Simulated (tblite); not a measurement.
Geometry relaxation of C4H8FNSi2 (part 1 of 2)

- system: C4H8FNSi2
- method: GFN2-xTB geometry optimisation, gas phase (tblite 0.8.0)

It belongs to a series of runs on one base structure; here: constitutional isomer.

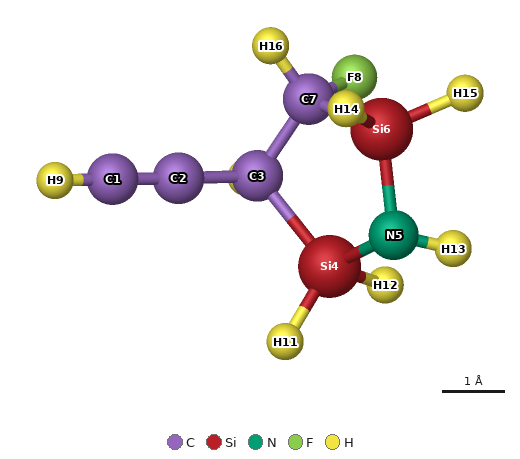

*The starting structure (ball-and-stick view, seen at a tilt; atoms are numbered from 1 in the order of the input).*

Bond lengths as drawn: C–C 1.22 to 1.54 Å, C–F 1.36 Å, C–H 1.06 to 1.10 Å, C–Si 1.89 to 1.92 Å, H–N 1.02 Å, H–Si 1.47 to 1.48 Å and N–Si 1.72 to 1.73 Å.

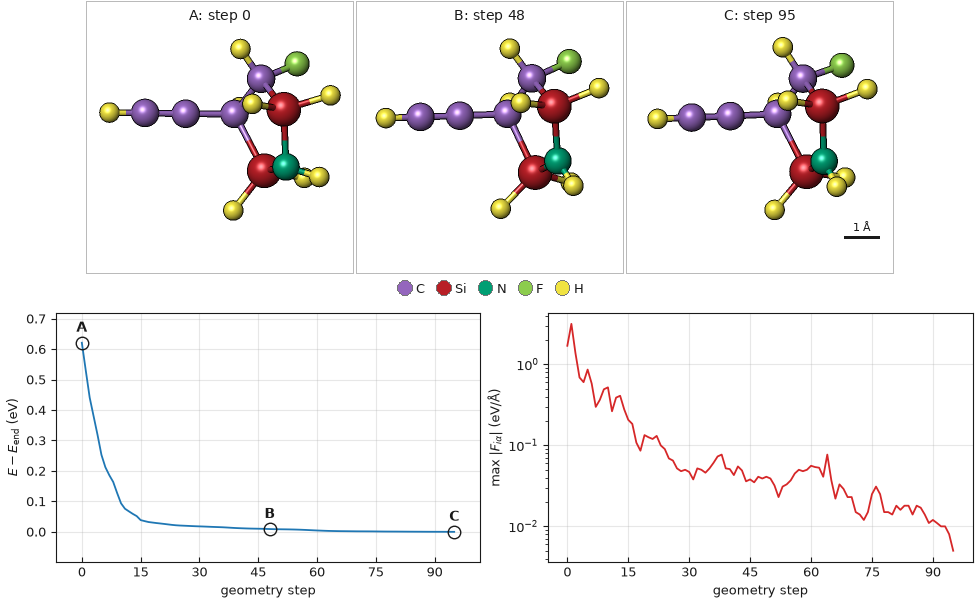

*Frames of the relaxation (ball-and-stick view, seen at a tilt) above the curves, on which the letters mark them (steps are counted from 0).*

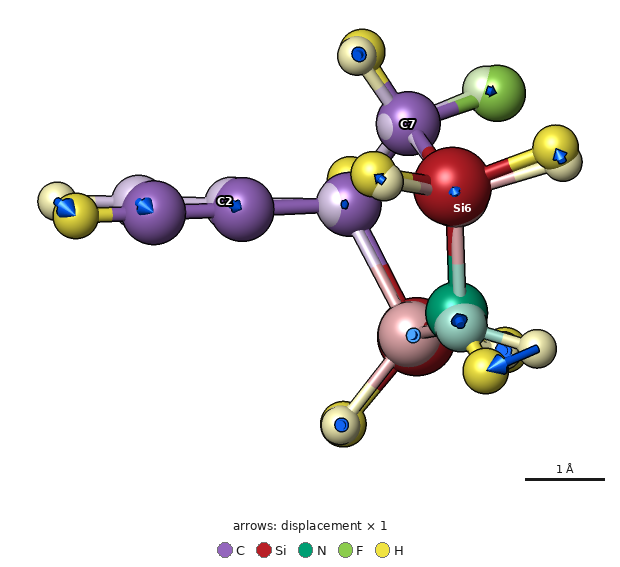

*Start (faint) and end (solid) with the displacements as blue arrows, at true length (ball-and-stick view, seen at a tilt). The two geometries are laid on each other by the best rigid fit.*

The energy falls by 0.621 eV in 95 geometry steps. Largest force component: 1.7 eV/Å at the start, 0.005 eV/Å at the end. The atom that moves furthest after the best rigid fit is H13 (0.82 Å). By element the largest moves are H 0.82 Å, C 0.33 Å, N 0.25 Å, Si 0.22 Å, F 0.15 Å. Distances before and after: C7–F8 1.359 → 1.395 Å, Si6–C7 1.892 → 1.917 Å, C1–C2 1.218 → 1.198 Å, C2–C3 1.459 → 1.442 Å. Among the angles that change: Si4–N5–Si6 103.8° → 119.0°, N5–Si6–C7 108.2° → 95.7°, Si4–N5–H13 108.2° → 120.4°. (Atoms are counted from 1 in the order of the input.)

These pictures come from the run below.

## The input
```
{"job": {"kind": "relax", "xc": "GFN2-xTB", "basis": "xTB"}, "charge": 0, "multiplicity": 1}
C      2.981000     0.014500     0.818100
C      1.982900     0.137200     0.131000
C      0.791400     0.263500    -0.702200
Si    -0.512600     1.494800    -0.011300
N     -1.637800     0.588600     0.948300
Si    -1.331500    -1.047100     0.505600
C      0.016600    -1.057100    -0.821900
F     -0.584500    -1.096500    -2.040100
H      3.851300    -0.084000     1.423500
H      1.079600     0.611200    -1.697100
H      0.073600     2.551900     0.836300
H     -1.312000     2.081100    -1.096300
H     -2.581600     0.838800     0.654100
H     -0.869500    -1.737400     1.734800
H     -2.613700    -1.610200     0.044800
H      0.659400    -1.940200    -0.738900
```

The first line tells a small driver script what to run in tblite; the rest is the geometry in Å.

Launched with:
```bash
OMP_NUM_THREADS=1 python <driver script> task.json out
```

## What the program printed
```
step      E/eV     max force
  0    -645.00884    2.273
  1    -645.09970    3.863
  2    -645.18888    1.664
  3    -645.25011    0.707
  4    -645.31122    0.664
  5    -645.37700    0.931
  6    -645.41752    0.591
  7    -645.44368    0.359
  8    -645.46600    0.405
  9    -645.50226    0.636
 10    -645.53620    0.552
 11    -645.55395    0.322
 12    -645.56256    0.582
 13    -645.57088    0.482
 14    -645.57825    0.303
 15    -645.59126    0.257
 16    -645.59457    0.187
 17    -645.59763    0.110
 18    -645.59931    0.108
 19    -645.60095    0.152
 20    -645.60238    0.141
 21    -645.60389    0.120
 22    -645.60546    0.135
 23    -645.60703    0.114
 24    -645.60829    0.114
 25    -645.60911    0.079
 26    -645.60970    0.072
 27    -645.61028    0.069
 28    -645.61090    0.065
 29    -645.61146    0.061
 30    -645.61192    0.064
 31    -645.61237    0.047
 32    -645.61288    0.074
 33    -645.61343    0.073
 34    -645.61394    0.052
 35    -645.61440    0.077
 36    -645.61491    0.061
 37    -645.61563    0.078
 38    -645.61642    0.081
 39    -645.61717    0.066
 40    -645.61777    0.068
 41    -645.61827    0.054
 42    -645.61872    0.061
 43    -645.61910    0.051
 44    -645.61937    0.038
 45    -645.61960    0.041
 46    -645.61988    0.044
 47    -645.62027    0.053
 48    -645.62073    0.050
 49    -645.62110    0.048
 50    -645.62133    0.040
 51    -645.62150    0.032
 52    -645.62167    0.030
 53    -645.62190    0.040
 54    -645.62219    0.044
 55    -645.62256    0.044
 56    -645.62300    0.048
 57    -645.62354    0.052
 58    -645.62417    0.059
 59    -645.62480    0.053
 60    -645.62538    0.058
 61    -645.62591    0.057
 62    -645.62641    0.062
 63    -645.62683    0.045
 64    -645.62714    0.092
 65    -645.62741    0.049
 66    -645.62762    0.033
 67    -645.62774    0.038
 68    -645.62787    0.036
 69    -645.62802    0.027
 70    -645.62817    0.025
 71    -645.62825    0.018
 72    -645.62830    0.017
 73    -645.62835    0.016
 74    -645.62843    0.020
 75    -645.62856    0.030
 76    -645.62871    0.037
 77    -645.62885    0.030
 78    -645.62893    0.017
 79    -645.62898    0.018
 80    -645.62903    0.017
 81    -645.62910    0.024
 82    -645.62918    0.023
 83    -645.62927    0.021
 84    -645.62934    0.020
 85    -645.62940    0.018
 86    -645.62945    0.021
 87    -645.62952    0.019
 88    -645.62959    0.019
 89    -645.62964    0.013
 90    -645.62966    0.012
 91    -645.62969    0.012
 92    -645.62972    0.013
 93    -645.62977    0.015
 94    -645.62982    0.012
 95    -645.62984    0.007
```

## Trajectory as extended XYZ (Å, eV, eV/Å), 14 of the 96 frames kept, from step=0 to step=95
```
16
Properties=species:S:1:pos:R:3:forces:R:3 step=0 energy=-645.00884
C     2.9810    0.0145    0.8181   -1.3610   0.1570  -0.9020
C     1.9829    0.1372    0.1310    1.1570  -0.1680   0.7950
C     0.7914    0.2635   -0.7022    0.1820   0.1900   0.5310
Si   -0.5126    1.4948   -0.0113    0.4910   1.6460   0.0550
N    -1.6378    0.5886    0.9483   -0.4040   0.1540  -0.7580
Si   -1.3315   -1.0471    0.5056   -0.9220  -1.6990   1.1960
C     0.0166   -1.0571   -0.8219    0.5200  -0.0280   0.8840
F    -0.5845   -1.0965   -2.0401   -0.3450  -0.1230  -1.0470
H     3.8513   -0.0840    1.4235   -0.5030   0.0580  -0.3520
H     1.0796    0.6112   -1.6971    0.2270  -0.1740  -0.0630
H     0.0736    2.5519    0.8363   -0.0400  -0.2790  -0.1380
H    -1.3120    2.0811   -1.0963    0.2130   0.0280  -0.1370
H    -2.5816    0.8388    0.6541    0.2730   0.0620   0.6280
H    -0.8695   -1.7374    1.7348    0.0200   0.1820  -0.3160
H    -2.6137   -1.6102    0.0448    0.3010  -0.0480  -0.1040
H     0.6594   -1.9402   -0.7389    0.1900   0.0430  -0.2710
16
Properties=species:S:1:pos:R:3:forces:R:3 step=7 energy=-645.44368
C     2.9311    0.0194    0.7957    0.0600  -0.0040   0.0950
C     1.9408    0.1454    0.1356   -0.1530   0.0350   0.2120
C     0.7518    0.2839   -0.6634    0.0690  -0.0770  -0.0360
Si   -0.4858    1.6137   -0.0360   -0.0700  -0.0660   0.0080
N    -1.6151    0.5524    0.7588   -0.0840  -0.0380  -0.0760
Si   -1.3880   -1.1579    0.5682    0.1140   0.0210  -0.1260
C     0.0021   -1.0596   -0.7692    0.1100   0.0140  -0.0560
F    -0.5764   -1.1019   -2.0364   -0.2460   0.0030  -0.0320
H     3.7962   -0.0796    1.3799    0.0210  -0.0100  -0.0180
H     1.1108    0.5520   -1.6630   -0.1280  -0.0240  -0.1220
H     0.1171    2.5907    0.8861   -0.1160  -0.1770  -0.1650
H    -1.2590    2.1379   -1.1652    0.2110   0.2840  -0.0620
H    -2.5687    0.8748    0.7909    0.0920   0.0430   0.2990
H    -0.8320   -1.7704    1.7924   -0.1810   0.0890  -0.2170
H    -2.6346   -1.6887   -0.0008    0.2300  -0.1330   0.1380
H     0.7021   -1.9033   -0.7849    0.0710   0.0420   0.1570
16
Properties=species:S:1:pos:R:3:forces:R:3 step=15 energy=-645.59126
C     2.8963    0.0251    0.8149   -0.0720   0.0180  -0.0260
C     1.8873    0.1641    0.1828    0.1120  -0.0060  -0.0030
C     0.7337    0.2852   -0.6739    0.0710  -0.0230  -0.0310
Si   -0.5080    1.6217   -0.0997   -0.0180   0.0060   0.0030
N    -1.6508    0.5408    0.6287   -0.2070   0.0220   0.1510
Si   -1.3844   -1.1668    0.5440    0.0100  -0.0600  -0.0150
C     0.0056   -1.0604   -0.7681   -0.0210  -0.0260  -0.0900
F    -0.6211   -1.1214   -2.0145    0.0070  -0.0110  -0.0570
H     3.7790   -0.0805    1.3726   -0.0600   0.0110   0.0420
H     1.1082    0.5253   -1.6741    0.0310   0.0230  -0.0590
H     0.0906    2.5428    0.8613    0.0060   0.0270   0.0750
H    -1.1246    2.3124   -1.2283   -0.0160   0.0750  -0.0830
H    -2.5051    0.8968    1.0301    0.1880  -0.0250   0.0030
H    -0.8725   -1.7671    1.7783   -0.0170   0.0450   0.0380
H    -2.5736   -1.8286    0.0153    0.0310  -0.0290   0.0030
H     0.7318   -1.8804   -0.7810   -0.0460  -0.0500   0.0510
16
Properties=species:S:1:pos:R:3:forces:R:3 step=22 energy=-645.60546
C     2.8816    0.0312    0.8212   -0.0390   0.0070  -0.0030
C     1.8900    0.1649    0.1614   -0.0210   0.0030   0.0150
C     0.7348    0.2862   -0.6968    0.0290  -0.0520   0.0040
Si   -0.5172    1.6239   -0.1085    0.1310  -0.0230  -0.0250
N    -1.6524    0.5367    0.6297   -0.0030   0.0590   0.0110
Si   -1.3827   -1.1711    0.5378    0.0070   0.0160  -0.0240
C     0.0002   -1.0623   -0.7878    0.0020   0.0100   0.0280
F    -0.6147   -1.1324   -2.0398    0.0320  -0.0280   0.0380
H     3.7514   -0.0739    1.4005   -0.0730   0.0160  -0.0010
H     1.1169    0.5283   -1.6958   -0.0560   0.0000  -0.0090
H     0.0758    2.5316    0.8784   -0.0310  -0.0350  -0.0210
H    -1.1005    2.3476   -1.2439   -0.0090  -0.0340   0.0420
H    -2.4642    0.9055    1.0943    0.0310  -0.0290   0.0260
H    -0.8831   -1.7429    1.7930    0.0040   0.0270  -0.0300
H    -2.5548   -1.8664    0.0137    0.0070   0.0020  -0.0020
H     0.7111   -1.8980   -0.7689   -0.0130   0.0610  -0.0500
16
Properties=species:S:1:pos:R:3:forces:R:3 step=29 energy=-645.61146
C     2.8574    0.0369    0.8293   -0.0110   0.0010   0.0230
C     1.8794    0.1631    0.1498    0.0070   0.0030  -0.0270
C     0.7331    0.2795   -0.7159   -0.0280   0.0200  -0.0010
Si   -0.4995    1.6226   -0.1128   -0.0200   0.0180   0.0210
N    -1.6418    0.5426    0.6268    0.0490  -0.0120  -0.0120
Si   -1.3836   -1.1649    0.5299    0.0450  -0.0140  -0.0200
C    -0.0026   -1.0663   -0.7966    0.0150   0.0080  -0.0080
F    -0.6112   -1.1481   -2.0494   -0.0200  -0.0230   0.0050
H     3.7111   -0.0617    1.4298   -0.0030   0.0060   0.0290
H     1.1022    0.5198   -1.7196    0.0120  -0.0050   0.0070
H     0.0713    2.5229    0.8931    0.0130  -0.0320  -0.0500
H    -1.0924    2.3483   -1.2402   -0.0060  -0.0070   0.0160
H    -2.4204    0.9090    1.1428   -0.0410   0.0330   0.0300
H    -0.8816   -1.7180    1.7900    0.0170  -0.0180   0.0000
H    -2.5429   -1.8815    0.0080   -0.0210   0.0270  -0.0060
H     0.7140   -1.8953   -0.7763   -0.0080  -0.0030  -0.0070
```

The GFN2-xTB geometry optimisation behind this (16 atoms in its input) took 0.73 s (wall time) on one thread of Arm Neoverse V1, with a peak memory of 0.18 GiB. The host was shared with other jobs, which can slow a run.
